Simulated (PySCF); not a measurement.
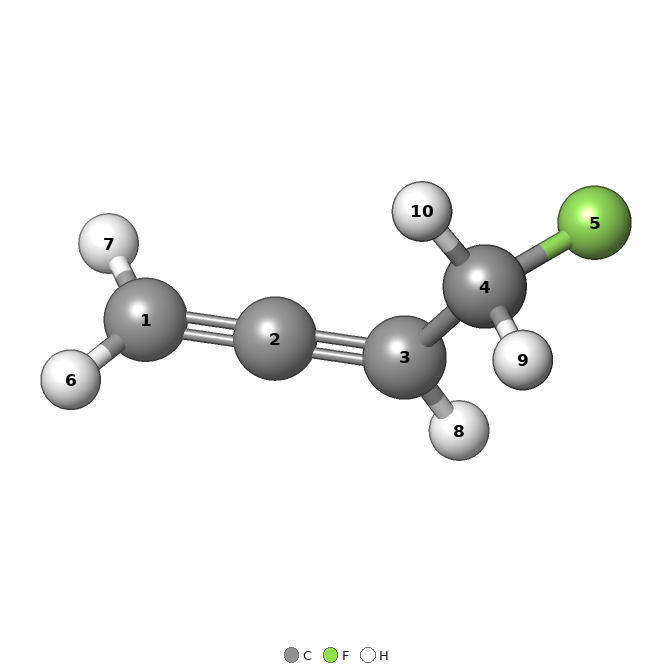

The computed structure is the end point of a PBE0-D3(BJ)/def2-SVP optimisation. No frequency run is at hand to confirm it as a minimum.

Question: What is the geometry at C4?

Answer: C4 has 4 neighbours (C3 at 1.50, F5 at 1.37, H9 at 1.10, H10 at 1.10 Å); the arrangement is tetrahedral.

Question: Describe the coordination of atom 2.

Answer: C2 has 2 neighbours (C1 at 1.31, C3 at 1.31 Å); the arrangement is linear.

Question: Describe the coordination of atom 3.

Answer: C3 has 3 neighbours (C2 at 1.31, C4 at 1.50, H8 at 1.10 Å); the arrangement is trigonal planar.

Question: How are the neighbours of atom 1 arranged?

Answer: C1 has 3 neighbours (C2 at 1.31, H6 at 1.10, H7 at 1.10 Å); the arrangement is trigonal planar.

Question: What is the dihedral angle C2–C3–C4–F5?

Answer: 126° in size, that is anticlinal.

Run time: the PBE0-D3(BJ)/def2-SVP geometry optimisation behind this (10 atoms in its input) took 13 s of wall time on one thread of Arm Neoverse V2, with a peak memory of 0.38 GiB. The host was shared, so the time is rough.
